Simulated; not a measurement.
**CH4BGa: density, localisation and related maps**

Input

```
crystal:
  periodic: [false, false, false]
  atoms:
    - {symbol: B, position_ang: [-0.645779, -0.425678, -0.553909]}
    - {symbol: C, position_ang: [0.171649, 0.487555, 0.304691]}
    - {symbol: Ga, position_ang: [1.936691, -0.515015, 0.836918]}
    - {symbol: H, position_ang: [-1.411669, -1.211850, -0.063169]}
    - {symbol: H, position_ang: [-0.164611, 0.702185, 1.327037]}
    - {symbol: H, position_ang: [0.655340, 1.359822, -0.153051]}
    - {symbol: H, position_ang: [-0.480421, -0.465019, -1.744117]}
basis:
  gaussian: {orbitals: def2-TZVPP}
hamiltonian: {xc: pbe0, dispersion: d4}
output: {orbitals: {seedname: orbitals}}
```

Run with:

```sh
dft run in.yaml --threads 2 --pin off --events-out ev --progress --plain --max-ram 4352MiB
```

Geometry: PBE0-D4/def2-TZVP.

All numbers below come from RKS PBE0-D4/def2-TZVPP.

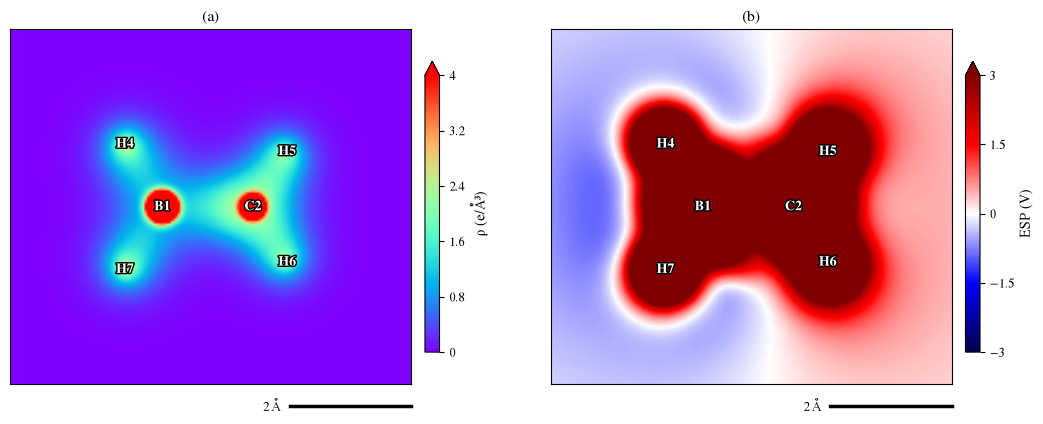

Figure 1. (a) total electron density; (b) electrostatic potential on the plane of atoms H4, B1 and H7.

Q: Describe what can be read from this map.

A: The plane passes through B, C and H nuclei. C–B (1.50 Å): ρ is about 1.6 e/Å³ halfway. C–H (1.10 Å): ρ is about 1.9 e/Å³ halfway. B–H (1.20 Å): ρ at the midpoint is about 1.2 e/Å³. In this plane, outside the dense part of the molecule, the potential is most negative (−0.9 V) near H4 and H7.

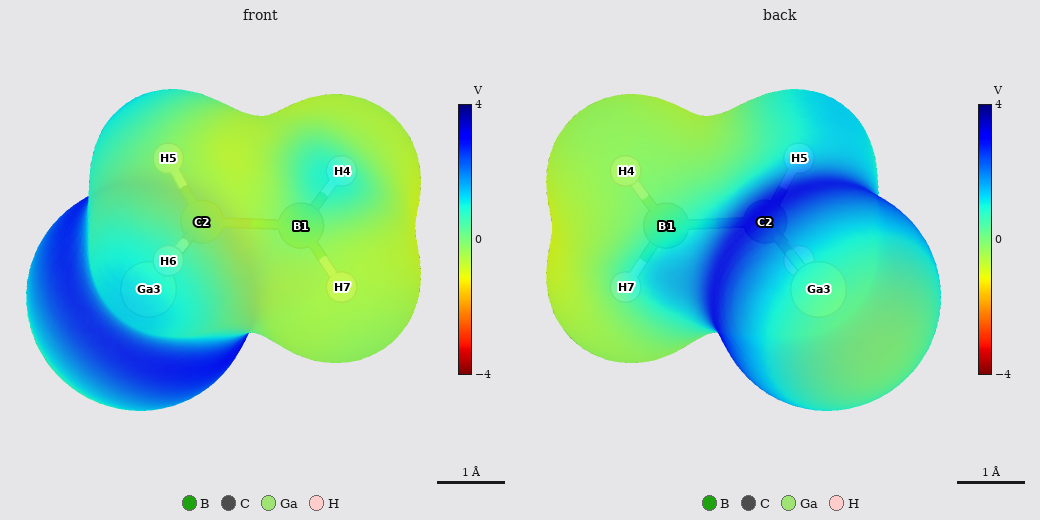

Figure 2. The electrostatic potential painted on the density surface at 0.004 e/bohr³, seen from the front and from behind; the colour scale runs from red (negative) to blue (positive).

Q: Where is the surface potential most negative and most positive?

A: The most negative region (about −0.9 V, or −21 kcal/mol for a unit charge) lies over H4, the most positive (about +3.0 V, or +69 kcal/mol for a unit charge) over Ga3.

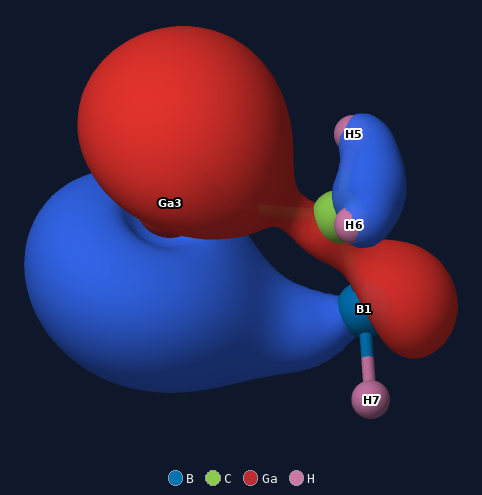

Figure 3. The LUMO at ±0.1 Å⁻³ᐟ² (red and blue are the two phases), seen at an oblique angle.

Q: Describe this orbital and give its energy.

A: Its weight (Hirshfeld) is mainly on Ga3 (about 75 %), B1 (about 10 %) and C2 (about 5 %). Its energy is −1.91 eV.

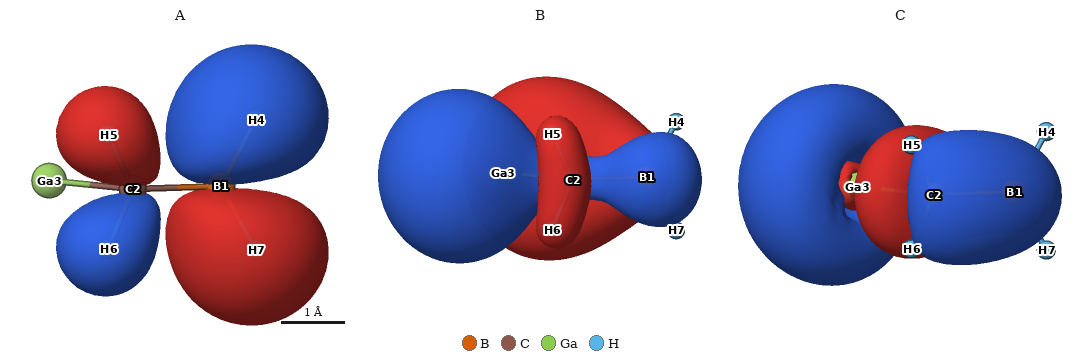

Figure 4. Three frontier orbitals at ±0.08 Å⁻³ᐟ² (blue and red are the two phases), in no order.

Q: Order the three orbitals by energy and name them.

A: A is the HOMO−1 (−8.47 eV). Its weight (Hirshfeld) is mainly on B1 (about 35 %), H4 (about 25 %), H7 (about 25 %) and C2 (about 10 %). C is the HOMO (−6.26 eV). Its weight (Hirshfeld) is mainly on Ga3 (about 55 %), C2 (about 30 %) and B1 (about 10 %). B is the LUMO (−1.91 eV). Its weight (Hirshfeld) is mainly on Ga3 (about 75 %), B1 (about 10 %) and C2 (about 5 %).

Q: What is the HOMO–LUMO gap?

A: 4.35 eV between the orbital energies.

Run time: the PBE0-D4/def2-TZVPP single point behind this (7 atoms in its input) took 1.4 s (wall time) on 2 threads of Intel Xeon Platinum 8488C. The host was shared, so the time is rough. The program was a development build.
